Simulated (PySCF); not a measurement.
## NMR shielding calculation of GeSi2NH9F2

System: GeSi2NH9F2.
Method: GIAO PBE0/pcSseg-1 NMR shielding, non-relativistic, gas phase (PySCF 2.14.0).

The geometry comes from this level: GFN2-xTB, proton held. Figures and captions count atoms from 1; the log counts them from 0 in places.

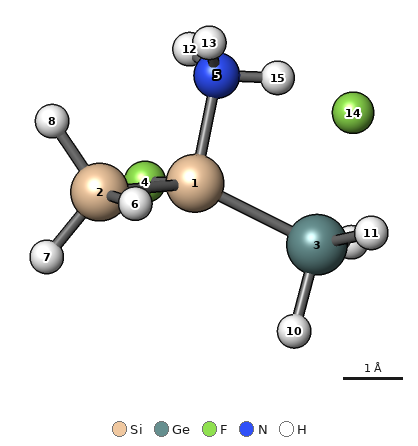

*The structure as given in the input (ball-and-stick view, seen at a tilt; atoms are numbered from 1 in the order of the input). Sticks mark near contacts.*

### Input
```
{"job": {"kind": "nmr", "xc": "PBE0", "basis": "pcSseg-1", "pop": false, "iso": false}, "charge": 0, "multiplicity": 1, "parts": [{"atoms": "0-12", "charge": 0, "multiplicity": 1}, {"atoms": "13-14", "charge": 0, "multiplicity": 1}]}
Si    -0.440030    -0.044340     0.027580
Si     0.915500    -0.238190     1.918530
Ge     0.041380     0.101080    -2.282690
F     -1.670230    -1.079470     0.325850
N     -1.534390     1.462120     0.385150
H      2.160540     0.511390     1.740060
H      1.245310    -1.637130     2.183440
H      0.271010     0.297550     3.127750
H     -1.077780    -0.180000    -3.217810
H      0.969250    -1.123730    -2.470430
H      0.941480     1.228560    -2.638810
H     -2.464880     1.211340     0.709630
H     -1.151580     2.186420     0.984520
F     -1.344080     1.993120    -2.007740
H     -1.619070     1.859890    -0.601170
```

The first line tells a small driver script what to run in PySCF; the rest is the geometry in Å.

Machine: 1 CPU thread, shared host.

Run as:
```bash
OMP_NUM_THREADS=1 python <driver script> task.json out
```

### What the program printed
```
coarse grid: 58208 points
cycle   1  E = -2914.6796168324  dE = -4.687e-01  |g| = 1.233e+00  |ddm| = 3.409e+00
cycle   2  E = -2911.0993295951  dE =  3.580e+00  |g| = 3.938e+00  |ddm| = 6.823e+00
cycle   3  E = -2914.7675247109  dE = -3.668e+00  |g| = 8.102e-01  |ddm| = 6.607e+00
cycle   4  E = -2914.8607277842  dE = -9.320e-02  |g| = 2.209e-01  |ddm| = 8.446e-01
cycle   5  E = -2914.8664150972  dE = -5.687e-03  |g| = 7.317e-02  |ddm| = 2.069e-01
cycle   6  E = -2914.8672322209  dE = -8.171e-04  |g| = 2.671e-02  |ddm| = 7.594e-02
cycle   7  E = -2914.8673286243  dE = -9.640e-05  |g| = 5.080e-03  |ddm| = 2.412e-02
cycle   8  E = -2914.8673329025  dE = -4.278e-06  |g| = 1.417e-03  |ddm| = 6.161e-03
final grid: 119440 points
cycle   9  E = -2914.8672489297  dE =  8.728e-08  |g| = 1.761e-03  |ddm| = 3.488e-03
cycle  10  E = -2914.8672484507  dE =  4.791e-07  |g| = 2.384e-03  |ddm| = 3.333e-03
cycle  11  E = -2914.8672496281  dE = -1.177e-06  |g| = 1.750e-04  |ddm| = 1.742e-03
cycle  12  E = -2914.8672496358  dE = -7.699e-09  |g| = 4.152e-05  |ddm| = 2.145e-04
cycle  13  E = -2914.8672496360  dE = -2.356e-10  |g| = 4.882e-06  |ddm| = 3.260e-05
```

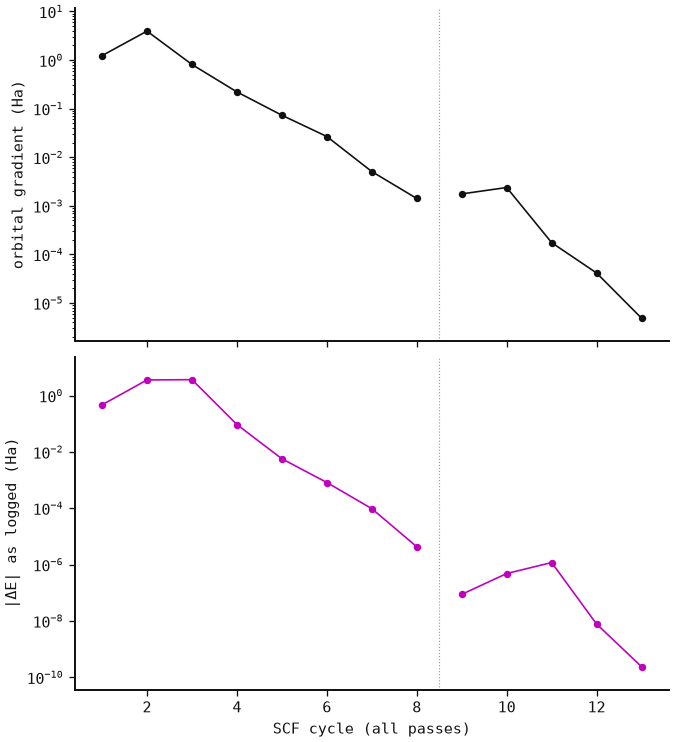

*Convergence of the self-consistent field: orbital gradient and size of the energy change against the SCF cycle. The dotted line marks the change from a coarse to the final integration grid.*

The first 8 cycles use a coarse grid, the final grid takes over at cycle 9, and the field converges after 13 cycles in all.

```
converged SCF energy = -2914.8672496360

GIAO shielding tensors (ppm)
atom      isotropic    diamagn.    paramagn.     s11        s22        s33       span
  0 Si     267.411     877.270    -609.859    122.241    291.882    388.111    265.870
  1 Si     460.988     880.808    -419.820    444.471    458.826    479.666     35.194
  2 Ge    1674.253    2756.886   -1082.633   1566.194   1719.179   1737.386    171.192
  3 F      362.670     470.624    -107.953    294.904    311.935    481.172    186.268
  4 N      202.821     322.127    -119.306    176.295    213.119    219.050     42.755
  5 H       28.247      29.455      -1.208     24.884     26.378     33.479      8.595
  6 H       27.948      29.053      -1.105     24.560     25.786     33.498      8.938
  7 H       28.079      29.324      -1.246     24.492     26.380     33.364      8.872
  8 H       27.055      29.136      -2.082     19.394     23.355     38.415     19.021
  9 H       27.946      29.696      -1.751     20.976     23.053     39.809     18.833
 10 H       27.321      29.490      -2.169     19.908     23.665     38.390     18.482
 11 H       29.202      29.335      -0.134     23.978     25.126     38.501     14.524
 12 H       29.269      30.361      -1.091     23.800     25.335     38.673     14.873
 13 F      295.679     478.385    -182.706    229.206    283.161    374.669    145.463
 14 H       16.304      24.163      -7.858      0.985      6.660     41.268     40.283
```

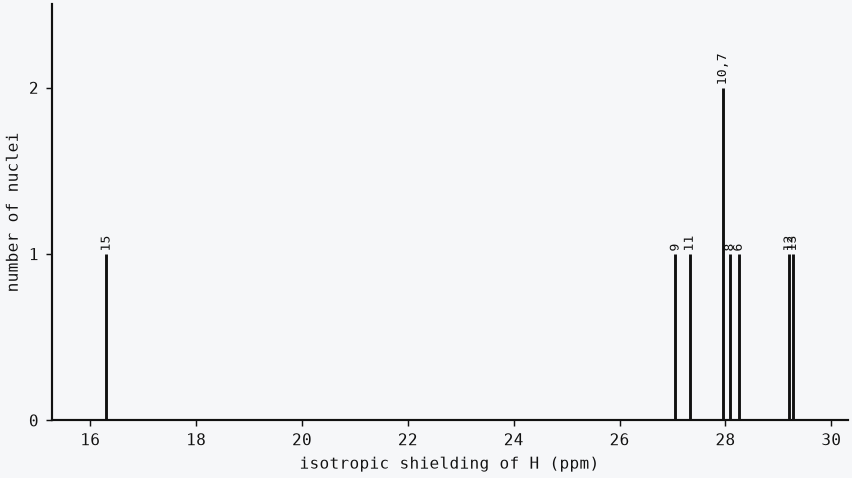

*Isotropic shieldings of the hydrogen nuclei in this fixed geometry, labelled by atom number; shielding grows to the right, so chemical shift grows to the left.*

The least shielded is H15 (16.3 ppm), the most shielded H13 (29.3 ppm).

### Key numbers

```json
{"quantity": "outcome", "value": "converged"}
{"quantity": "total energy", "value": "−2914.867250 hartree"}
{"quantity": "HOMO", "value": "−7.15 eV"}
{"quantity": "LUMO", "value": "−1.46 eV"}
{"quantity": "dipole moment", "value": "5.84 D"}
{"quantity": "isotropic shielding, Si", "value": "267.4 to 461.0 ppm"}
{"quantity": "isotropic shielding, Ge", "value": "1674.3 ppm"}
{"quantity": "isotropic shielding, F", "value": "295.7 to 362.7 ppm"}
{"quantity": "isotropic shielding, N", "value": "202.8 ppm"}
{"quantity": "isotropic shielding, H", "value": "16.3 to 29.3 ppm"}
{"quantity": "wall time", "value": "27 s"}
{"quantity": "peak memory", "value": "0.82 GiB"}
```

Spin–orbit coupling is left out, which matters for the heavy atoms.

Hardware: one thread of Arm Neoverse V1. The machine was shared with other jobs.
